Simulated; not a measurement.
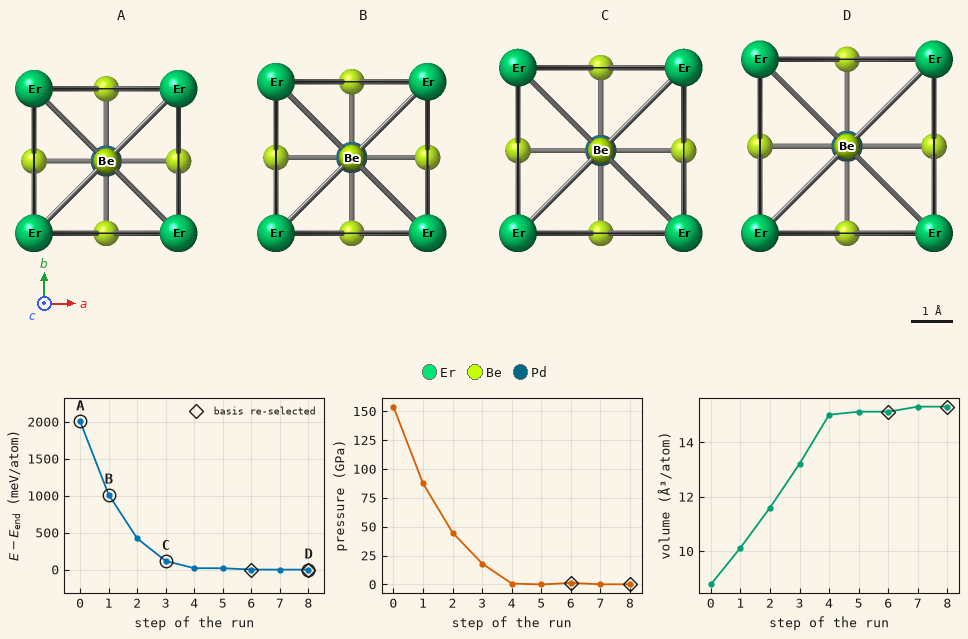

Frames of a relaxation of solid ErBe$_{3}$Pd (a generated structure, set up in Pm-3m) (coarse preliminary run), marked on the history of the run. A ball-and-stick model of the cell of the calculation, seen along the c axis.

Level of theory: DFT PBE, scalar-relativistic, plane waves, PAW; 4f electrons in the core of a trivalent norm-conserving potential.

The input:
```yaml
crystal:
  lattice:
    - [3.52708947, 0.0, 0.0]
    - [0.0, 3.52708947, 0.0]
    - [0.0, 0.0, 3.52708947]
  atoms:
    - { symbol: Er, position: [0.0, 0.0, 0.0] }
    - { symbol: Be, position: [0.0, 0.5, 0.5] }
    - { symbol: Be, position: [0.5, 0.0, 0.5] }
    - { symbol: Be, position: [0.5, 0.5, 0.0] }
    - { symbol: Pd, position: [0.5, 0.5, 0.5] }
basis:
  ecutwfc: 770
kpoints:
  mp_grid: { grid: [6, 6, 6] }
hamiltonian:
  xc: pbe
  pseudopotentials:
    kind: paw
    paw: { Er: "pseudopotentials/pbe/nc/lanthanide_3plus/Er.nc.paw" }
scf:
  occupations: { method: gaussian, width: 0.1 }
  lower_state_search: "off"
output:
  forces: true
  stress: true
  eigenvalues: true
relax:
  adjacent_minimum: "off"
  f_tol: 0.04
  max_steps: 70
  cell: { stress_tol: 0.4 }
```

Launched with:
```bash
dft run input.yaml --threads 1 --pin off --max-ram 2560MiB --backend cpu --events-out ev --progress --plain --runs-dir out
```

**Describe the path.**

The atoms keep their places relative to the cell (all moves are under 0.005 Å). The drawn cell changes as follows: a = b = c 3.527 → 4.247 Å (+20.4 %); the volume changes by +74.6 %. Some distances before and after: Er1–Er1 3.527 → 4.247 Å, Er1–Pd5 3.055 → 3.678 Å, Er1–Be2 2.494 → 3.003 Å, Be2–Pd5 1.764 → 2.123 Å. The space group stays Pm-3m (No. 221). After 6 accepted moves (8 points after the start) the energy has fallen by 2005 meV per atom. All forces vanish by symmetry, so only the cell relaxes. Pressure: 154.01 GPa at the start and 0.11 GPa at the end. The SCF was repeated twice at an unchanged geometry on a basis and grid sized afresh for the cell, which shifted the energy by 18.2 meV per atom at most. The run took 68 s on 1 thread of Intel(R) Xeon(R) Processor @ 2.50GHz (Skylake/Cascade Lake), with other jobs on the host, peak memory 0.43 GiB. Energy changes below include the shifts from bases selected anew. From step 0 to 1: volume +15.3 %, energy −991 meV per atom. From step 1 to 3: volume +30.6 %, energy −898 meV per atom. From step 3 to 8: volume +15.9 %, energy −116 meV per atom.

```tsv
step	E − E(0), meV/atom	pressure, GPa	volume, Å³/atom	note
0	0.00	154.01	8.776	
1	-990.98	87.54	10.123	
2	-1583.44	44.87	11.601	
3	-1888.76	18.11	13.217	
4	-1985.89	0.76	15.023	
5	-1986.13	-0.02	15.133	
6	-2004.38	1.30	15.133	same geometry, new basis
7	-2005.18	0.11	15.319	
8	-2005.19	0.11	15.319	same geometry, new basis
```
